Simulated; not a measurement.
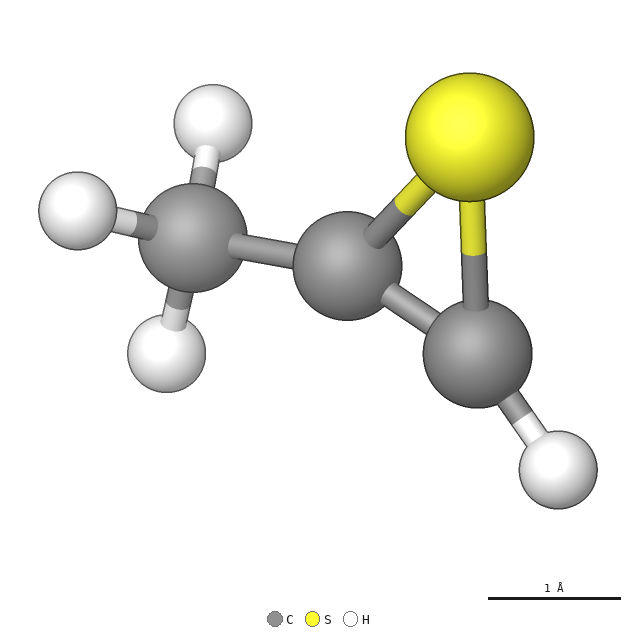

Starting geometry of the run.

The calculation was set up as follows.

```yaml
crystal:
  periodic: [false, false, false]
  atoms:
    - {symbol: C, position_ang: [-0.122606, 1.091582, -0.201905]}
    - {symbol: C, position_ang: [0.149681, -0.323013, 0.021374]}
    - {symbol: C, position_ang: [-0.149818, -1.515177, 0.356848]}
    - {symbol: S, position_ang: [1.609194, -1.438330, -0.149385]}
    - {symbol: H, position_ang: [0.538683, 1.702781, 0.418497]}
    - {symbol: H, position_ang: [-1.161104, 1.328678, 0.037294]}
    - {symbol: H, position_ang: [0.075043, 1.350862, -1.245686]}
    - {symbol: H, position_ang: [-0.846772, -2.254383, 0.707263]}
basis:
  gaussian: {orbitals: def2-SVP}
magnetization: {spin_polarized: true, initial_magnetization: 0}
hamiltonian: {xc: {name: BLYP}}
md: {timestep: 1 fs, n_steps: 20, ensemble: nvt_langevin, temperature: 500, initial_velocities: maxwell_boltzmann, friction: 0.01, seed: 90}
```

It was started with:

```sh
dft run in.yaml --threads 2 --pin off --events-out ev --progress --plain --max-ram 4352MiB
```

Result (its end):

```
mean field -14001.39517097 eV, -514.5417820465 hartree, gradient 1.3e-5 eV, S^2 0.000000; 1 other end points of the search recorded, 0 dependent functions left out
the calculation of the forces begins
reference -14001.39544251 eV, -514.5417920256 hartree; 19, 19 occupied and 61, 61 virtual orbitals, 911 factors
md step    20: t =    20.00 fs  T =   270.3 K  F+E_penalty+E_count = -14001.39517097 eV  E_kin = 0.279503 eV  (34 SCF iters)
Total energy: -14001.39544251 eV, -514.5417920256 hartree
Atom 0 at    -0.039335     1.135584    -0.227513 Å, force     1.289532    -0.732793    -0.664921 eV/Å
Atom 1 at     0.281189    -0.338856     0.085427 Å, force    -1.654034     1.957206    -0.599919 eV/Å
Atom 2 at    -0.287436    -1.466916     0.358447 Å, force     1.020593     0.238076    -0.055511 eV/Å
Atom 3 at     1.638033    -1.475583    -0.175148 Å, force     0.241315    -0.513040     0.085118 eV/Å
Atom 4 at     0.681998     1.762872     0.373623 Å, force    -0.478252    -0.015841    -0.639105 eV/Å
Atom 5 at    -1.080457     1.448831    -0.074705 Å, force    -0.300380    -0.254140     0.614971 eV/Å
Atom 6 at     0.086506     1.281273    -1.359515 Å, force     0.439123    -0.011057     1.071695 eV/Å
Atom 7 at    -1.075027    -2.143335     0.595364 Å, force    -0.557898    -0.668411     0.187671 eV/Å
Dipole moment:    -0.407687     0.275142     0.015080 e Å
```

The run converged.

The run behind this (8 atoms in its input) took 33 s of wall time on 2 threads of Arm Neoverse V2. The host was shared, and the program was a development build.
